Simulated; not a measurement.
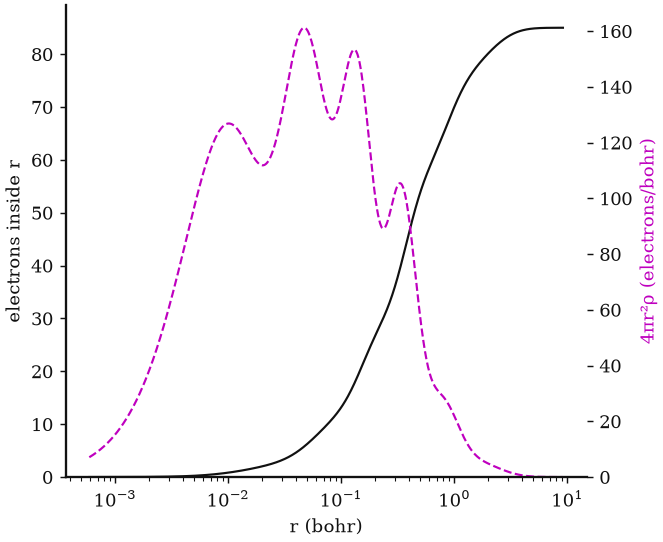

System: a free At atom, configuration [Xe] 4f14 5d10 6s2 6p5 (open shells shared over both j by 2j + 1). All numbers are computed, not measured: Dirac Kohn-Sham, PBE, spin-unpolarised, spherical densities, finite nucleus (the in-house radial solver).

```
Z 85
configuration [Hg] 6p5 7s0 5f0
relativity Dirac
functional pbe,pbe
spin unpolarised
j_filling average
nucleus finite rms 5.5391 fm
c 137.035999084
```

The plot shows the number of electrons inside radius r (solid) and the radial density 4πr²ρ (dashed).

**Read the plot.**

The count levels off at 85 electrons. Half of them lie within 0.361 bohr, 90 % within 1.45 bohr and 99 % within 3.56 bohr. The radial density has minima at 0.0202, 0.0837 and 0.237 bohr, where the count stands at 2.0, 11.0 and 30.1; these part the shells that the density resolves.

The run behind this took 0.17 s (wall time) on one thread (processor not recorded).
